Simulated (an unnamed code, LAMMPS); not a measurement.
# Glassy 79SiO2-5MgO-5Li2O-5ZnO-7MnO (mol %) (119 atoms): cost and accuracy of settings, part 3 of 4

Aim: see how far forces, energy, pressure and gap of glassy 79SiO2-5MgO-5Li2O-5ZnO-7MnO (mol %) (119 atoms) move when the settings change, and what each change costs. A setting counts as converged where the r.m.s. difference of forces stays under 1 % of the r.m.s. force.

unnamed code; Kohn-Sham DFT, PBE, PAW (set soft_2), plane waves.

The cell: 33 Si, 2 Mg, 4 Li, 2 Zn, 3 Mn and 75 O. The quench rate of 50 K/ps is orders of magnitude faster than experiment. The starting topology of bonds comes from the classical model. Without a Hubbard term or exact exchange, open shells on Mn are likely too delocalised. Only the Γ point is sampled in the main run, in a cell whose shortest periodic width is 12 Å.

So far. Step 7 (Dispersion D3(BJ)+ATM): Forces differ from the reference by 9.3 meV/Å r.m.s., 0.99 % of their size; the pressure by -1.7 GPa. Step 8 (Functional r2SCAN (500 eV)): Forces differ from the reference by 134 meV/Å r.m.s., 14 % of their size; the pressure by -4.7 GPa and the gap by +0.89 eV. It took 1.9 min and 21 cycles; the reference's time can't be set against it, since the two runs asked for unlike analyses.

**9. Own harder PAW set (930 eV)**

Another set of potentials is tried, to see how much of the result hangs on them. The valence count goes from 683 to 699 electrons, so the frozen core changes too. Besides, the cutoff goes from 420 to 930 eV.

This step: Kohn-Sham DFT, PBE, PAW (dft set), plane waves (unnamed code).

The input, input.yaml:

```yaml
crystal:
  lattice:
    - [11.66322, 0.0, 0.0]
    - [0.0, 11.66322, 0.0]
    - [0.0, 0.0, 11.66322]
  atoms:
    [... the 119 atom lines of step 3 ...]
magnetization:
  spin_polarized: true
kpoints:
  mp_grid: { grid: [1, 1, 1] }
hamiltonian:
  xc: pbe
  pseudopotentials: { kind: paw, source: dft }
scf:
  occupations: { method: gaussian, width: 0.025 }
output:
  forces: true
  stress: true
  populations: true
  dos:
    method: { smearing: { sigma: 0.1 } }
    de: 0.1
    projected: { site_lists: { Li: [Li], Mg: [Mg], Mn: [Mn], O: [O], Si: [Si] } }
  eigenvalues: true
```

Launch:

```console
> dft run input.yaml --threads 8 --pin off --max-ram 15872MiB --backend cpu --events-out ev --progress --plain --runs-dir out
```

Numbers of over 12 decimals in the logs are rounded to 6 here.

The log of the run:

```text
[...]
Crystal: 119 atoms, lattice volume = 1586.556 Å³
Basis set: ecut = 930 eV, 101943 PW (Γ), exchange–correlation on 270×270×270 points (8 copies of the dense FFT grid, shifted against one another)
Bands: 476, of which v1, the nominal top of the filled ones, is band 350 counted from 1 (349 counted from 0)
Symmetry: 1 space group operations
[...]
k-points: 1
[...]
Starting moments: Σ|m| = 15 μB on 3 of 119 sites
[...]
SCF iter   1: F=—  HF=-95084.521548 eV  |F-HF|=—  |Δ(HF+E_count)|=         —  Δρ=1.45e-1 (↑1.08e-1 ↓1.45e-1)  dr2=1.07e3  dr2_m=5.66e1  M=-0.434 μB ∫|m|=3.458 μB  β_m=0.30  ethr=3.10e-3  ⟨swp⟩=6.0  Hψ=4465  notcnv=0  defer=180
[...]
SCF iter   2: F=—  HF=-95024.413913 eV  |F-HF|=—  |Δ(HF+E_count)|=    6.01e1  Δρ=7.36e-2 (↑7.36e-2 ↓5.50e-2)  dr2=2.82e2  dr2_m=3.65e0  M=1.238 μB ∫|m|=10.528 μB  β_m=0.30  ethr=3.10e-3  ⟨swp⟩=11.0  Hψ=4749  notcnv=0  defer=235
[...]
spin-set hold released at iteration 2 (site moments show no strong build): the magnetisation degrees of freedom join the quasi-Newton model from the next iteration; the mixer history was kept
SCF iter   3: F=—  HF=-94991.363860 eV  |F-HF|=—  |Δ(HF+E_count)|=    3.31e1  Δρ=7.95e-2 (↑3.54e-2 ↓7.95e-2)  dr2=3.04e2  dr2_m=1.21e1  M=5.000 μB ∫|m|=6.153 μB  β_m=0.30  ethr=3.10e-3  ⟨swp⟩=5.0  Hψ=1863  notcnv=0  defer=236
SCF iter   4: F=—  HF=-95029.292816 eV  |F-HF|=—  |Δ(HF+E_count)|=    3.79e1  Δρ=9.44e-2 (↑9.44e-2 ↓4.75e-2)  dr2=4.77e2  dr2_m=1.01e1  M=5.000 μB ∫|m|=5.559 μB  β_m=0.18  ethr=3.10e-3  ⟨swp⟩=4.5  Hψ=2467  notcnv=0  defer=238
[...]
SCF iter  27: F=-94978.154027 eV  HF=-94978.154027 eV  |F-HF|=2.45e-8  |Δ(HF+E_count)|=   1.16e-7  Δρ=1.66e-6 (↑1.51e-6 ↓1.66e-6)  dr2=1.02e-7  dr2_m=4.04e-9  M=5.000 μB ∫|m|=14.791 μB  β_m=0.68  ethr=1.64e-10  ⟨swp⟩=2.0  Hψ=1412  notcnv=0  defer=237
SCF iter  28: F=-94978.154027 eV  HF=-94978.154027 eV  |F-HF|=1.52e-8  |Δ(HF+E_count)|=   2.50e-8  Δρ=9.73e-7 (↑9.73e-7 ↓8.52e-7)  dr2=3.10e-8  dr2_m=1.25e-9  M=5.000 μB ∫|m|=14.791 μB  ethr=1.43e-11  ⟨swp⟩=19.0  Hψ=6626  notcnv=0
SCF 1 converged in 28 iterations: F = -94978.154027 eV  dr2 = 3.10e-8
[...]
at 1 of the mixer's solves, the last at iteration 15, it left a direction of its history that read negative out of its fit and stepped the other way along it
SCF converged after 28 iterations
Magnetization: 5.0000 μB (352.0000 up, 347.0000 down)
Absolute magnetization: 14.7929 μB (∫|ρ↑−ρ↓|, with the PAW one-centre terms)
[...]
Per-site moments (μB) at R_I (Å): [(-3.6400136017208175e-5, 0.646243), (0.000733644, 0.656642), (2.0114862122018493e-5, 0.647031), (5.0264152937041976e-5, 0.651245), (0.000794983, 0.644411), [...]
Free energy (F): -94978.154027 eV
[...]
Internal energy: -94978.154027 eV  (E = F + TS)
E sigma→0 (E₀):  -94978.154027 eV
Fermi energy:    5.926405 eV
[...]
Σ components = -94978.154027   (vs F -94978.154027, Δ=0.00e0)
--- Forces (eV/Å), atoms counted from 1 ---
  atom   1  Si     1.58859764     0.02006810    -0.66779976
  atom   2  Si    -0.19768107     0.12979900    -1.34246506
  atom   3  Si     0.75811525    -1.09236270    -1.47819221
  atom   4  Si    -0.31379381    -1.41878654     0.42995626
[...]
atom 119  O      1.63402227     1.48689686     0.81707662
  max |Σ_I F_I| component: 5.34e-5 eV/Å
--- Stress (GPa, compression-positive) ---
        4.696864       0.613670       0.717799
        0.613670       5.214307       0.961615
        0.717799       0.961615       4.216959
  P = ⅓ Tr σ = 4.7094 GPa (47.094 kbar)
--- Band table (eV) ---
[...]
--- Löwdin populations: 119 sites ---
  site symbol       q [e]    m [muB]
     0     Si      2.1296    -0.0000
     1     Si      2.2729     0.0025
     2     Si      2.2053     0.0001
[...]
118      O      6.9767    -0.0007
  spilling = 0.011346 (of n_electrons = 699.000000)
```

It took 3.3 min on 8 threads of Arm Neoverse V2, shared host; peak memory 12 GiB.

Keys that differ from the reference: hamiltonian.pseudopotentials.kind = "paw" and hamiltonian.pseudopotentials.source = "dft".

Forces differ from the reference by 4.8 meV/Å r.m.s., 0.52 % of their size; the pressure by -0.075 GPa. It took 3.3 min and 28 cycles; the reference's time can't be set against it, since the two runs asked for unlike analyses.

**10. Cutoff 200 eV**

The basis is cut, and this run measures the price in accuracy. It goes from 420 to 200 eV.

This step: Kohn-Sham DFT, PBE, PAW (set soft_2), plane waves (unnamed code).

Edit input.yaml of step 9 so:

```diff
@@ -13,3 +13,2 @@
   xc: pbe
-  pseudopotentials: { kind: paw, source: dft }
 scf:
@@ -21,3 +20,3 @@
   dos:
-    method: { smearing: { sigma: 0.1 } }
+    method: { smearing: { sigma: 0.15 } }
     de: 0.1
@@ -25 +24,3 @@
   eigenvalues: true
+basis:
+  ecutwfc: "200 eV"
```

The log of the run:

```text
Warning: basis.ecutwfc = 200 eV is below the records' recommended 420 eV, and the density's cutoff is lower with it unless basis.ecutrho_ratio is high enough to keep the records' density cutoff: compare with a run at a higher cutoff
[...]
Crystal: 119 atoms, lattice volume = 1586.556 Å³
Basis set: ecut = 200 eV, 10131 PW (Γ), exchange–correlation on 108×108×108 points (8 copies of the dense FFT grid, shifted against one another)
Bands: 468, of which v1, the nominal top of the filled ones, is band 342 counted from 1 (341 counted from 0)
Symmetry: 1 space group operations
[...]
k-points: 1
[...]
Starting moments: Σ|m| = 15 μB on 3 of 119 sites
[...]
SCF iter   1: F=—  HF=-86162.210790 eV  |F-HF|=—  |Δ(HF+E_count)|=         —  Δρ=1.52e-1 (↑1.15e-1 ↓1.52e-1)  dr2=1.02e3  dr2_m=8.07e1  M=-0.130 μB ∫|m|=2.726 μB  β_m=0.30  ethr=3.10e-3  ⟨swp⟩=6.5  Hψ=3766  notcnv=0  defer=115
[...]
SCF iter  15: F=-86092.893438 eV  HF=-86092.893438 eV  |F-HF|=1.09e-8  |Δ(HF+E_count)|=   1.47e-7  Δρ=9.68e-7 (↑8.98e-7 ↓9.68e-7)  dr2=4.22e-8  dr2_m=9.23e-10  M=5.000 μB ∫|m|=14.808 μB  ethr=1.46e-11  ⟨swp⟩=14.5  Hψ=5241  notcnv=0
SCF 1 converged in 15 iterations: F = -86092.893438 eV  dr2 = 4.22e-8
[...]
SCF converged after 15 iterations
Magnetization: 5.0000 μB (344.0000 up, 339.0000 down)
Absolute magnetization: 14.8097 μB (∫|ρ↑−ρ↓|, with the PAW one-centre terms)
[...]
Per-site moments (μB) at R_I (Å): [(-5.399322971600872e-5, 0.646243), (0.000530689, 0.656642), (2.9928903473547958e-5, 0.647031), (0.000104191, 0.651245), (0.000930913, 0.644411), [...]
Free energy (F): -86092.893438 eV
[...]
Internal energy: -86092.893438 eV  (E = F + TS)
E sigma→0 (E₀):  -86092.893438 eV
Fermi energy:    5.567054 eV
[...]
--- Forces (eV/Å), atoms counted from 1 ---
  atom   1  Si     1.21541843     0.11619845    -0.52593797
  atom   2  Si    -0.14252000     0.32241769    -1.21368782
  atom   3  Si     0.61856544    -0.70441842    -1.02190068
  atom   4  Si    -0.03204371    -1.27074051     0.45030769
  atom   5  Si    -0.28624721     1.00607865     1.17089322
  atom   6  Si     1.25384810    -0.49503719    -1.84614496
  atom   7  Si    -1.79741123     0.41589099     0.79245023
  atom   8  Si    -0.17339965    -0.68814040     0.34842255
  atom   9  Si     0.69093478    -0.91331414     1.80268937
  atom  10  Si    -1.06855021    -0.53205035    -0.00172405
  atom  11  Si     0.35025592     0.60970896    -2.18351982
  atom  12  Si     0.92743620    -1.85848325    -1.10121904
  atom  13  Si     1.15933777     0.27693759    -0.05372280
  atom  14  Si     0.34704314    -0.18330455    -0.44791378
[...]
atom 118  O      0.62942476     0.16842821    -0.18514053
  atom 119  O      1.10950896     0.88755669     1.29069775
  max |Σ_I F_I| component: 5.89e-3 eV/Å
--- Stress (GPa, compression-positive) ---
        5.639650       0.578741       0.299063
        0.578742       5.709689       0.511263
        0.299062       0.511259       5.039997
  P = ⅓ Tr σ = 5.4631 GPa (54.631 kbar)
--- Band table (eV) ---
[...]
--- Löwdin populations: 119 sites ---
  site symbol       q [e]    m [muB]
     0     Si      2.1055    -0.0001
     1     Si      2.2482     0.0019
     2     Si      2.1780     0.0001
[...]
118      O      7.0015    -0.0004
  spilling = 0.010188 (of n_electrons = 683.000000)
```

The job ended after 17 s (8 threads; peak memory 1.8 GiB).

The program notes that the cutoff lies under the one recommended for these potentials.

Forces differ from the reference by 261 meV/Å r.m.s., 28 % of their size, far over a tolerance of 1 %; the energy by +4702 meV/atom, the pressure by +0.68 GPa and the gap by +0.11 eV. The setting is coarser than the default on purpose.

**11. Other settings**

Changed here: hamiltonian.hubbard.double_counting = "amf" and hamiltonian.hubbard.sites = [{"species": "Mn", "l": "d", "u_eff": 2.0}].

This step: Kohn-Sham DFT, PBE+U, PAW (set soft_2), plane waves (unnamed code).

input.yaml, the sections that differ from step 10:

```yaml
hamiltonian:
  xc: pbe
  hubbard: { sites: [{ species: Mn, l: d, u_eff: 2.0 }], double_counting: amf }
output:
  forces: true
  stress: true
  populations: true
  dos:
    method: { smearing: { sigma: 0.1 } }
    de: 0.1
    projected: { site_lists: { Li: [Li], Mg: [Mg], Mn: [Mn], O: [O], Si: [Si] } }
  eigenvalues: true
# crystal, magnetization, kpoints, scf: as in step 10
# basis: removed
```

The log of the run:

```text
Si: projections on atomic orbitals take those of the free atom [Ne] 3s2 3p2, of charge +0.00 (hamiltonian.pseudopotentials.projection_atoms); the dataset's partial waves leave at most 6.1e-8 of an orbital's norm unspanned inside its sphere
Mg: projections on atomic orbitals take those of the free atom [He] 2s2 2p6 3s2, of charge +0.00 (hamiltonian.pseudopotentials.projection_atoms); the dataset's partial waves leave at most 2.0e-8 of an orbital's norm unspanned inside its sphere
Li: projections on atomic orbitals take those of the free atom 1s2 2s1, of charge +0.00 (hamiltonian.pseudopotentials.projection_atoms); the dataset's partial waves leave at most 8.9e-11 of an orbital's norm unspanned inside its sphere
Zn: projections on atomic orbitals take those of the free atom [Ar] 3d10 4s2, of charge +0.00 (hamiltonian.pseudopotentials.projection_atoms); the dataset's partial waves leave at most 6.8e-7 of an orbital's norm unspanned inside its sphere
Mn: projections on atomic orbitals take those of the free atom [Ne] 3s2 3p6 3d5 4s2, of charge +0.00 (hamiltonian.pseudopotentials.projection_atoms); the dataset's partial waves leave at most 9.0e-7 of an orbital's norm unspanned inside its sphere
O: projections on atomic orbitals take those of the free atom [He] 2s2 2p4, of charge +0.00 (hamiltonian.pseudopotentials.projection_atoms); the dataset's partial waves leave at most 1.9e-8 of an orbital's norm unspanned inside its sphere
[...]
Crystal: 119 atoms, lattice volume = 1586.556 Å³
Basis set: ecut = 420 eV, 31103 PW (Γ), exchange–correlation on 160×160×160 points (8 copies of the dense FFT grid, shifted against one another)
Bands: 468, of which v1, the nominal top of the filled ones, is band 342 counted from 1 (341 counted from 0)
Symmetry: 1 space group operations
[...]
k-points: 1
[...]
Starting moments: Σ|m| = 15 μB on 3 of 119 sites
[...]
SCF iter   1: F=—  HF=-86868.564892 eV  |F-HF|=—  |Δ(HF+E_count)|=         —  Δρ=1.63e-1 (↑1.25e-1 ↓1.63e-1)  dr2=2.02e3  dr2_m=8.45e1  M=-0.090 μB ∫|m|=1.366 μB  β_m=0.30  ethr=3.10e-3  ⟨swp⟩=6.0  Hψ=4114  notcnv=0  defer=173
[...]
SCF iter   6: F=—  HF=-86652.590760 eV  |F-HF|=—  |Δ(HF+E_count)|=   1.87e-1  Δρ=4.75e-3 (↑4.75e-3 ↓4.42e-3)  dr2=1.65e0  dr2_m=3.95e-2  M=5.000 μB ∫|m|=14.787 μB  β_m=0.53  ethr=8.48e-4  ⟨swp⟩=4.0  Hψ=1263  notcnv=0  defer=237
[...]
SCF iter  15: F=—  HF=-86652.457856 eV  |F-HF|=—  |Δ(HF+E_count)|=   2.34e-7  Δρ=1.38e-6 (↑1.38e-6 ↓1.35e-6)  dr2=1.06e-7  dr2_m=5.82e-10  M=5.000 μB ∫|m|=14.786 μB  β_m=0.69  ethr=2.48e-10  ⟨swp⟩=2.0  Hψ=1380  notcnv=0  defer=238
SCF iter  16: F=-86652.457856 eV  HF=-86652.457856 eV  |F-HF|=5.11e-9  |Δ(HF+E_count)|=   1.03e-8  Δρ=5.38e-7 (↑5.38e-7 ↓5.36e-7)  dr2=1.84e-8  dr2_m=2.00e-10  M=5.000 μB ∫|m|=14.786 μB  ethr=1.46e-11  ⟨swp⟩=17.0  Hψ=6785  notcnv=0
SCF 1 converged in 16 iterations: F = -86652.457856 eV  dr2 = 1.84e-8
[...]
SCF converged after 16 iterations
Magnetization: 5.0000 μB (344.0000 up, 339.0000 down)
Absolute magnetization: 14.7884 μB (∫|ρ↑−ρ↓|, with the PAW one-centre terms)
[...]
Per-site moments (μB) at R_I (Å): [(-3.6188570735365726e-5, 0.646243), (0.000739348, 0.656642), (2.06982434245481e-5, 0.647031), (4.9793293379464144e-5, 0.651245), (0.000815373, 0.644411), [...]
Free energy (F): -86652.457856 eV
[...]
Internal energy: -86652.457856 eV  (E = F + TS)
E sigma→0 (E₀):  -86652.457856 eV
Fermi energy:    5.882565 eV
[...]
Σ components = -86652.457856   (vs F -86652.457856, Δ=0.00e0)
DFT+U double counting: amf (around mean field; hamiltonian.hubbard.double_counting)
--- Forces (eV/Å), atoms counted from 1 ---
  atom   1  Si     1.58848481     0.02102610    -0.66924756
  atom   2  Si    -0.18753967     0.12784965    -1.34046653
  atom   3  Si     0.75631349    -1.09461198    -1.48363927
  atom   4  Si    -0.31998926    -1.41693882     0.42949844
[...]
atom 119  O      1.64538946     1.49677612     0.81778244
  max |Σ_I F_I| component: 4.63e-5 eV/Å
--- Stress (GPa, compression-positive) ---
        4.777987       0.615945       0.718929
        0.615945       5.280128       0.956280
        0.718932       0.956283       4.289149
  P = ⅓ Tr σ = 4.7824 GPa (47.824 kbar)
--- Band table (eV) ---
[...]
Occupation matrices written to <dir>
--- Löwdin populations: 119 sites ---
  site symbol       q [e]    m [muB]
     0     Si      2.1852    -0.0000
     1     Si      2.3273     0.0027
     2     Si      2.2586     0.0001
[...]
118      O      6.9582    -0.0007
  spilling = 0.012143 (of n_electrons = 683.000000)
```

It took 45 s on 8 threads; peak memory 4.1 GiB.

Forces differ from the reference by 0.78 meV/Å r.m.s., 0.083 % of their size; the gap by +0.028 eV.

**12. The ladder side by side**

Differences are against the plane-wave reference (Kohn-Sham DFT, PBE, PAW (set soft_2), plane waves), whose r.m.s. force component is 0.933 eV/Å. Energies are set beside the reference only for runs with its functional, potentials and electron count. The program adds a Pulay correction for the finite basis to its stress, so pressure follows the cutoff otherwise than in a code without one. Times are for 8 threads of Arm Neoverse V2, shared host. The reference's time includes grids, which some other runs skip.

```tsv
run	Δ force, r.m.s. (meV/Å)	share of r.m.s. force (%)	Δ energy (meV/atom)	Δ pressure (GPa)	Δ gap (eV)	cycles	time	host memory (GiB)	moment (μB)
reference	-	-	-	-	-	16	47 s	4.1	5.0
k-mesh 2×2×2	1.58	0.170	-0.169	3.0e-4	-0.0141	15	7.5 min	12	5.0
cutoff 500 eV	0.537	0.0576	-3.14	0.0102	0.0012	16	55 s	5.2	5.0
functional PBEsol	60.1	6.44	-	-2.84	-0.0103	17	46 s	4.1	5.0
dispersion D3(BJ)+ATM	9.27	0.993	-	-1.69	0	16	43 s	4.1	5.0
functional r2SCAN (500 eV)	134	14.4	-	-4.69	0.892	21	1.9 min	7.3	5.0
own harder PAW set (930 eV)	4.81	0.515	-	-0.0748	0.0042	28	3.3 min	12	5.0
cutoff 200 eV	261	27.9	4702	0.679	0.105	15	17 s	1.8	5.0
hamiltonian.hubbard.double_counting = "amf" and hamiltonian.hubbard.sites = [{"species": "Mn", "l": "d", "u_eff": 2.0}]	0.776	0.0831	-	-0.0018	0.0283	16	45 s	4.1	5.0
```

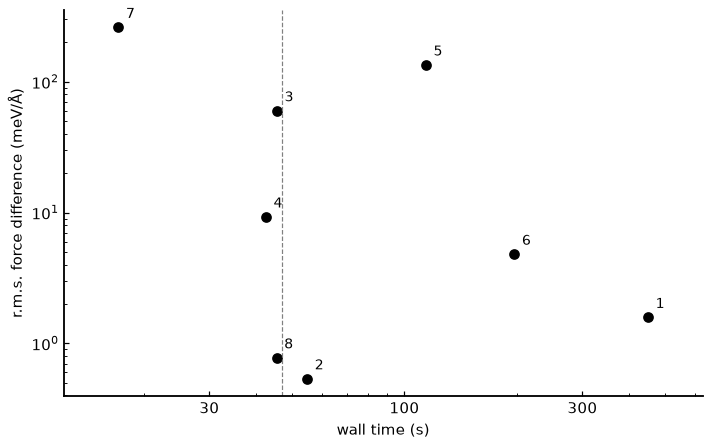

Force difference from the reference against wall time; the dashed line marks the reference's time. Points: 1 k-mesh 2×2×2; 2 cutoff 500 eV; 3 functional PBEsol; 4 dispersion D3(BJ)+ATM; 5 functional r2SCAN (500 eV); 6 own harder PAW set (930 eV); 7 cutoff 200 eV; 8 hamiltonian.hubbard.double_counting = "amf" and hamiltonian.hubbard.sites = [{"species": "Mn", "l": "d", "u_eff": 2.0}].

(Part 3 of 4 ends here.)

[Logs are printed without paths, hosts, clocks, repeated set-up lines and the standing remarks that a program may print on its own settings, such as how far it seeks lower states.]

[Hosts, paths, dates, database ids (printed as entryN), source tags and the programs' standing remarks are cut or masked in the printed files.]
